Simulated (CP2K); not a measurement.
# C2H7FGe (SMILES [CH3][GeH2][CH2]F): a first try and a second

Wanted: energy and forces of C2H7FGe, GFN0-xTB.

The results are computed with CP2K 2026.2.

5 further runs of the same task are left out: 1 that didn't finish, 4 set aside as unsound or not needed.

## Step 1: The system as given

C2H7FGe has 11 atoms, charge 0, and is taken as a singlet. SMILES: `[CH3][GeH2][CH2]F`. The shape comes from a force field and isn't a relaxed structure. This is one conformer, not always the lowest.

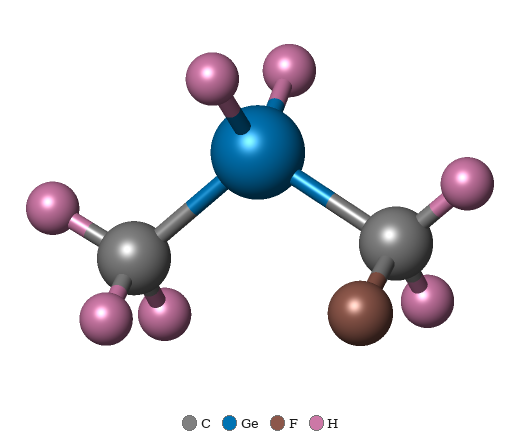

Viewed from a chosen angle; carbon grey, germanium blue, fluorine brown, hydrogen pink.

## Step 2: The input as first written

job.inp

```
&GLOBAL
  PROJECT_NAME job
  RUN_TYPE ENERGY_FORCE
  PRINT_LEVEL MEDIUM
&END

&FORCE_EVAL
  METHOD Quickstep
  &DFT
    CHARGE 0
    MULTIPLICITY 1
    &QS
      METHOD XTB
      EPS_DEFAULT 1.0E-10
      &XTB
        GFN_TYPE 0
        CHECK_ATOMIC_CHARGES F
      &END
    &END
    &POISSON
      PERIODIC NONE
      POISSON_SOLVER ANALYTIC
    &END
    &SCF
      SCF_GUESS ATOMIC
      EPS_SCF 1.0E-07
      MAX_SCF 100
      ADDED_MOS 8
      &DIAGONALIZATION
        ALGORITHM STANDARD
      &END
      &MIXING
        METHOD DIRECT_P_MIXING
        ALPHA 0.4
      &END
    &END
    &PRINT
      &MOMENTS
        PERIODIC F
        REFERENCE COM
        MAX_MOMENT 1
      &END
      &MO ON
        ENERGIES T
        OCCUPATION_NUMBERS T
        NDIGITS 6
        &EACH
          QS_SCF 0
        &END
        ADD_LAST NUMERIC
      &END
      &HIRSHFELD OFF
      &END
    &END
  &END
  &SUBSYS
    &CELL
      ABC [angstrom] 18.1 20.6 19.9
      PERIODIC NONE
    &END
    &COORD
      C      0.094200     1.536500    -0.321800
      Ge     0.238500    -0.324700    -0.679100
      C     -0.362700    -1.321800     0.873000
      F      0.530600    -0.965800     1.964900
      H     -1.015300     1.801300    -0.130100
      H      0.673300     1.881700     0.534300
      H      0.395700     2.156100    -1.223200
      H     -0.595800    -0.701700    -1.899700
      H      0.288500    -0.324700    -0.679100
      H     -0.224800    -2.408500     0.711400
      H     -1.400600    -1.085900     1.130400
    &END
    &TOPOLOGY
      &CENTER_COORDINATES
      &END
    &END
  &END
  &PRINT
    &FORCES ON
    &END
  &END
&END
```

Run with:

```
$ OMP_NUM_THREADS=1 cp2k.psmp -i job.inp -o job.out
```

Output:

```text
CP2K| version string:                                       CP2K version 2026.2
[...]
 GLOBAL| Method name                                                        CP2K
[...]
 GLOBAL| Run type                                                   ENERGY_FORCE
[...]
                             - Atoms:                                         11
[...]
                             - Spherical basis functions:                     35
[...]
 *** WARNING in particle_methods.F:720 :: The distance between the atoms 2 ***
 *** and 9 is only 0.050 angstrom and thus smaller than the threshold of   ***
 *** 0.500 angstrom                                                        ***
[...]
 Number of electrons:                                                         26
[...]
 TB_DIPOLE| Moment [Debye]          0.46284521      -0.70402407      -2.18742608
 TB_DIPOLE| Derivative [a.u.]       0.00000000       0.00000000       0.00000000
[...]
 ENERGY| Total FORCE_EVAL ( QS ) energy [hartree]            536.586735077050776
 FORCES| Atomic forces [hartree/bohr]
 FORCES|   Atom     x               y               z               |f|
 FORCES|      1 -5.71026161E-02  7.37514565E-02 -3.94385807E-03   9.33570571E-02
 FORCES|      2 -6.23356051E+03 -6.62010034E-03 -8.35413167E-03   6.23356051E+03
 FORCES|      3 -8.61919217E-05 -6.40493409E-03  5.80952260E-02   5.84472916E-02
 FORCES|      4 -4.03388762E-02 -1.31433985E-02 -4.56852701E-02   6.23467542E-02
 FORCES|      5  2.65129368E-02  2.97099766E-03 -1.03224439E-03   2.66988422E-02
 FORCES|      6  3.68204052E-04 -1.75982904E-03  2.67626423E-04   1.81774486E-03
 FORCES|      7 -4.57433274E-03 -1.22630185E-02  1.82950232E-02   2.24947553E-02
 FORCES|      8 -5.09045641E-02 -3.59619225E-03 -2.66050979E-02   5.75503126E-02
 FORCES|      9  6.23368782E+03 -3.63766753E-02 -1.15053664E-02   6.23368782E+03
 FORCES|     10 -3.01643116E-03  9.43066357E-03  5.86786663E-03   1.15094801E-02
 FORCES|     11  1.83321109E-03 -5.98896967E-03  1.46002263E-02   1.58869452E-02
 FORCES| Sum     9.24485748E-13 -7.28583860E-17  1.59594560E-16
 FORCES| Total atomic force                                       9.24485765E-13
[...]
```

It took 1.5 s on 1 thread of Intel Xeon Platinum 8259CL at 2.50GHz (Skylake/Cascade Lake), shared host; peak memory 0.19 GiB.

## Step 3: Reading the log

It ran to the end. The result can't be trusted all the same.

What is wrong: two atoms lie on top of or far too near each other. As the program read them, the closest atoms are 0.05 Å apart, against 1.09 Å in the sound input.

## Step 4: Try two

run.inp

```
&FORCE_EVAL
  METHOD QUICKSTEP
  &DFT
    &QS
      METHOD XTB
      EPS_DEFAULT 1.0E-10
      &XTB
        GFN_TYPE 0
        CHECK_ATOMIC_CHARGES F
      &END XTB
    &END QS
    &POISSON
      PERIODIC NONE
      POISSON_SOLVER ANALYTIC
    &END POISSON
    &SCF
      SCF_GUESS ATOMIC
      EPS_SCF 1.0E-07
      MAX_SCF 150
      ADDED_MOS 8
      EPS_DIIS 0.01
      &DIAGONALIZATION
        ALGORITHM STANDARD
      &END DIAGONALIZATION
      &MIXING
        METHOD DIRECT_P_MIXING
        ALPHA 0.4
      &END MIXING
    &END SCF
    &PRINT
      &MOMENTS
        PERIODIC F
        REFERENCE COM
        MAX_MOMENT 1
      &END MOMENTS
      &MO ON
        ENERGIES T
        OCCUPATION_NUMBERS T
        NDIGITS 6
        &EACH
          QS_SCF 0
        &END EACH
        ADD_LAST NUMERIC
      &END MO
      &HIRSHFELD OFF
      &END HIRSHFELD
    &END PRINT
  &END DFT
  &SUBSYS
    &CELL
      ABC 19.1 20.6 19.9
      PERIODIC NONE
    &END CELL
    &COORD
      C      0.094200     1.536500    -0.321800
      Ge     0.238500    -0.324700    -0.679100
      C     -0.362700    -1.321800     0.873000
      F      0.530600    -0.965800     1.964900
      H     -1.015300     1.801300    -0.130100
      H      0.673300     1.881700     0.534300
      H      0.395700     2.156100    -1.223200
      H     -0.595800    -0.701700    -1.899700
      H      1.732100    -0.624300    -0.939400
      H     -0.224800    -2.408500     0.711400
      H     -1.400600    -1.085900     1.130400
    &END COORD
    &TOPOLOGY
      &CENTER_COORDINATES
      &END CENTER_COORDINATES
    &END TOPOLOGY
  &END SUBSYS
  &PRINT
    &FORCES ON
    &END FORCES
  &END PRINT
&END FORCE_EVAL

&GLOBAL
  PROJECT_NAME run
  RUN_TYPE ENERGY_FORCE
  PRINT_LEVEL MEDIUM
&END GLOBAL
```

Run with:

```
$ OMP_NUM_THREADS=1 cp2k.psmp -i run.inp > run.out 2>&1
```

Output:

```text
CP2K| version string:                                       CP2K version 2026.2
[...]
 GLOBAL| Method name                                                        CP2K
[...]
 GLOBAL| Run type                                                   ENERGY_FORCE
[...]
                             - Atoms:                                         11
[...]
                             - Spherical basis functions:                     35
[...]
 Number of electrons:                                                         26
[...]
 TB_DIPOLE| Moment [Debye]         -1.56791690       0.01310828      -1.07646438
 TB_DIPOLE| Derivative [a.u.]       0.00000000       0.00000000       0.00000000
[...]
 ENERGY| Total FORCE_EVAL ( QS ) energy [hartree]            -14.050813364431308
 FORCES| Atomic forces [hartree/bohr]
 FORCES|   Atom     x               y               z               |f|
 FORCES|      1 -2.69793888E-02  3.34156435E-02 -1.53918850E-02   4.56223933E-02
 FORCES|      2  1.26527216E-02 -1.18670611E-02 -9.14670012E-03   1.96107273E-02
 FORCES|      3  3.67744734E-02  2.33460905E-03  2.79271641E-02   4.62356874E-02
 FORCES|      4 -4.00248064E-02 -1.41251868E-02 -4.08526671E-02   5.89104952E-02
 FORCES|      5  2.84276701E-02 -4.01678328E-03 -2.82534564E-03   2.88487357E-02
 FORCES|      6 -2.44807967E-04  9.47697968E-04  7.32269013E-04   1.22240758E-03
 FORCES|      7 -4.82828290E-03 -8.77851534E-03  1.84934532E-02   2.10328899E-02
 FORCES|      8  6.22924414E-03  4.01923342E-04  4.79425341E-03   7.87082529E-03
 FORCES|      9 -1.14058118E-02 -1.05369221E-03 -1.47526820E-03   1.15489925E-02
 FORCES|     10 -4.12815231E-03  5.41660018E-03  8.99758706E-03   1.12844039E-02
 FORCES|     11  3.52714092E-03 -2.67523535E-03  8.74713938E-03   9.80357356E-03
 FORCES| Sum    -1.91253263E-16 -4.07660017E-17  1.68268177E-16
 FORCES| Total atomic force                                       2.57980342E-16
[...]
```

Run time: 1.5 s. Hardware: 1 thread of Intel Xeon Platinum 8259CL at 2.50GHz (Skylake/Cascade Lake), shared host; peak memory 0.19 GiB.

## Step 5: Results

At GFN0-xTB:

| quantity | value |
| --- | --- |
| total energy | -14.05081 Eh |
| dipole moment (from atomic charges alone) | 1.90 D |
| HOMO energy | -11.51 eV |
| LUMO energy | -4.65 eV |
| HOMO–LUMO gap | 6.86 eV |
| dispersion energy | -6.81 kJ/mol |
| largest force on an atom | 3.029 eV/Å |

What this shows: The first attempt's energy was +14983.611 eV off this one. The dipole comes from point charges on the atoms alone, without atomic dipoles, so it is partial. The largest force is 3.03 eV/Å: the shape isn't a stationary point for this species at this level.
